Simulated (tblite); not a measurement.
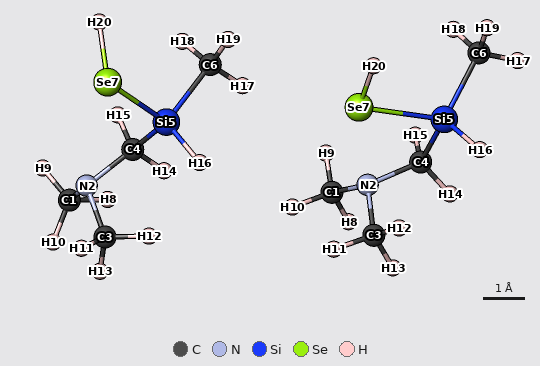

Two geometries of C₄H₁₃NSeSi, drawn at one scale. One is the start of a relaxation, the other its converged end. Style: ball-and-stick. Shown from a free direction.

Level of theory: tblite 0.8.0, GFN2-xTB geometry optimisation, gas phase. 

### Which one is relaxed?

The right one is the relaxed one. The energy falls by 1.168 eV in 173 geometry steps. The atom that moves furthest after the best rigid fit is H10 (1.26 Å). By element the largest moves are H 1.26 Å, Se 1.13 Å, C 0.58 Å, Si 0.30 Å, N 0.28 Å. Some distances before and after: N2–Se7 3.776 → 2.771 Å, Se7–H20 1.558 → 1.449 Å, C4–Si5 1.833 → 1.912 Å, C6–H18 1.127 → 1.086 Å. Bond angles that change, for instance: C4–Si5–Se7 113.9° → 95.4°, C1–N2–C4 103.0° → 112.8°, Si5–Se7–H20 106.8° → 97.0°. Among other motions, groups turn about Si5–Se7 by about 80°, N2–C3 by about 55°, C1–N2 by about 25°. Cost: 1.2 s on 1 thread of Arm Neoverse V2, with other jobs on the host.
